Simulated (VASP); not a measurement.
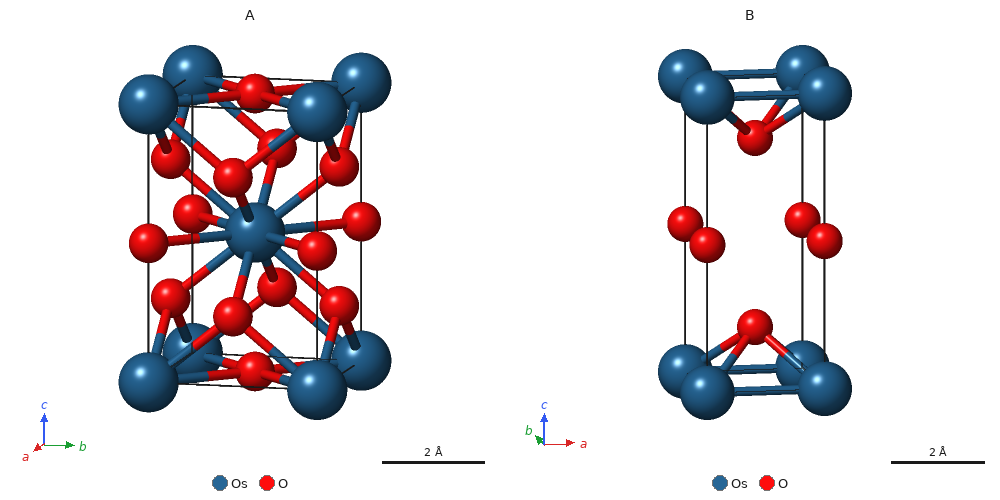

Two structures of OsO₃, each relaxed (cell and atoms) at zero pressure; conventional cells in solid outline, small ones repeated, each panel with its own scale. Alike in all runs: VASP 6.6.1; functional PBE; VASP's PAW PBE potentials, release 64 (Os, O); cutoff 600 eV; occupations gaussian, width 0.05 eV; no spin polarisation; no spin-orbit coupling.

Question: Name the structure in each panel.

Answer: A: 8 atoms a cell on a body-centred tetragonal lattice, I4/mmm; B: 4 atoms a cell on a primitive tetragonal lattice, P4/mmm.

Question: Which of these is lowest in energy, and how far above it do the others lie?

Answer: A, then B (+280 meV/atom), static energies at zero smearing.

Question: Collect the results in a table.

Answer:
| panel | space group | E − E(lowest) (meV/atom) | volume (Å³/atom) |
| --- | --- | --- | --- |
| A | I4/mmm | 0 | 8.3 |
| B | P4/mmm | 280 | 11.0 |

The starts are database entries or structure types tried for this composition, and the most stable form need not be among them.

Caveat: spin-orbit coupling is left out, which matters for Os, if less for volumes and forces than for levels.

Timing: of two timed runs behind this (PBE cell relaxation; inputs of 4 atoms), the shorter took 7 min of wall time and the longer 14 min, on one MPI rank of Intel Xeon 6975P-C (Granite Rapids) or Intel Xeon Platinum 8488C (Sapphire Rapids). Launch command: `mpirun -np 1 vasp_std > vasp.out`. The hosts were shared with other jobs, which can slow a run.
